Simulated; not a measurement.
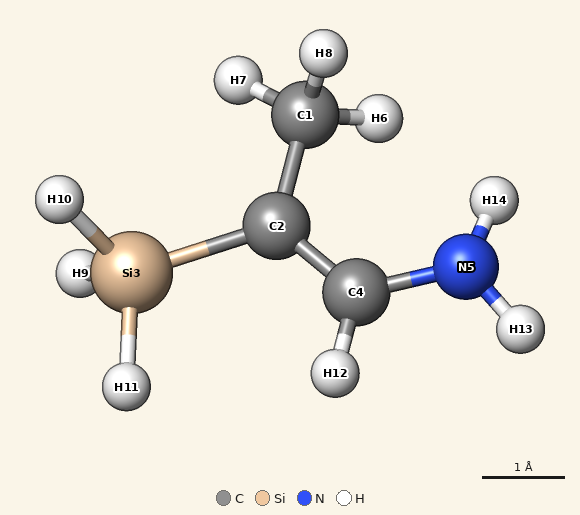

C3H9NSi, before the relaxation. A ball-and-stick model, seen at a tilt.

The start comes from PBE-D4/def2-SVP.

Method: RKS PBE0-D4/def2-TZVP.

Input
```yaml
crystal:
  periodic: [false, false, false]
  atoms:
    - {symbol: C, position_ang: [-0.654303, 0.404846, 1.301239]}
    - {symbol: C, position_ang: [0.093272, -0.140373, 0.103400]}
    - {symbol: Si, position_ang: [1.223574, -1.607336, 0.285863]}
    - {symbol: C, position_ang: [-0.031239, 0.455478, -1.122155]}
    - {symbol: N, position_ang: [-0.760152, 1.591103, -1.399149]}
    - {symbol: H, position_ang: [-1.716097, 0.645362, 1.058408]}
    - {symbol: H, position_ang: [-0.684732, -0.315832, 2.143180]}
    - {symbol: H, position_ang: [-0.195558, 1.339294, 1.698207]}
    - {symbol: H, position_ang: [0.497372, -2.811252, 0.841479]}
    - {symbol: H, position_ang: [2.373321, -1.350624, 1.234292]}
    - {symbol: H, position_ang: [1.799354, -1.970041, -1.060065]}
    - {symbol: H, position_ang: [0.513719, 0.054343, -1.994475]}
    - {symbol: H, position_ang: [-1.043807, 1.759444, -2.363416]}
    - {symbol: H, position_ang: [-1.427424, 1.916289, -0.697907]}
basis:
  gaussian: {orbitals: def2-TZVP}
hamiltonian: {xc: pbe0, dispersion: d4}
relax: {f_tol: 0.005, max_steps: 150}
```

Launched with:
```bash
dft run in.yaml --threads 4 --pin off --events-out ev --progress --plain --max-ram 10444MiB
```

Predict the outcome.

Answer. The energy falls by 1.51 kcal/mol in 11 accepted moves (13 points after the start). The largest force component goes from 0.71 to 0.0035 eV/Å. The line search rejected the trial steps at points 10, 12 of the run, counted from 0. The forces were under the threshold at step 8 (counted from 0), but the run went on from there. The largest moves after the best rigid fit, 0.19 Å, are those of H7 and H8. By element the largest moves are H 0.19 Å, N 0.04 Å, Si 0.03 Å, C 0.03 Å. Near-neighbour distances that change, for instance: C2–C4 1.368 → 1.345 Å, C2–Si3 1.861 → 1.841 Å, Si3–H10 1.512 → 1.493 Å, C4–H12 1.104 → 1.086 Å.

History of the run:

```tsv
step	E − E(0), kcal/mol	largest force component, eV/Å	note
0	0.00	0.7060	
1	-1.37	0.1965	
2	-1.47	0.0464	
3	-1.48	0.0389	
4	-1.48	0.0172	
5	-1.49	0.0308	
6	-1.49	0.0928	
7	-1.50	0.0354	
8	-1.51	0.0032	
9	-1.51	0.0096	
10	-1.51	0.0207	rejected
11	-1.51	0.0109	
12	-1.51	0.0201	rejected
13	-1.51	0.0035
```

Final geometry:

```xyz
14

C    -0.6449    0.4123    1.2883
C     0.1001   -0.1380    0.1020
Si    1.1943   -1.6083    0.2729
C    -0.0152    0.4527   -1.1011
N    -0.7378    1.5875   -1.3663
H    -1.7237    0.4841    1.0960
H    -0.5288   -0.2147    2.1745
H    -0.2949    1.4159    1.5590
H     0.4480   -2.7978    0.7790
H     2.3035   -1.3780    1.2450
H     1.7868   -1.9431   -1.0523
H     0.5244    0.0653   -1.9607
H    -1.0010    1.7603   -2.3200
H    -1.4236    1.8726   -0.6873
```

After the run, drawn alike:

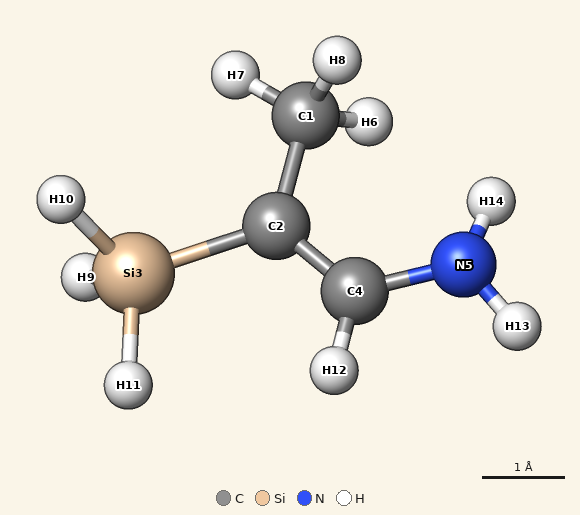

Time and hardware: the PBE0-D4/def2-TZVP relaxation behind this (14 atoms in its input) took 43 s of wall time on 4 threads of Arm Neoverse V2. The host was shared, and the program was a development build.
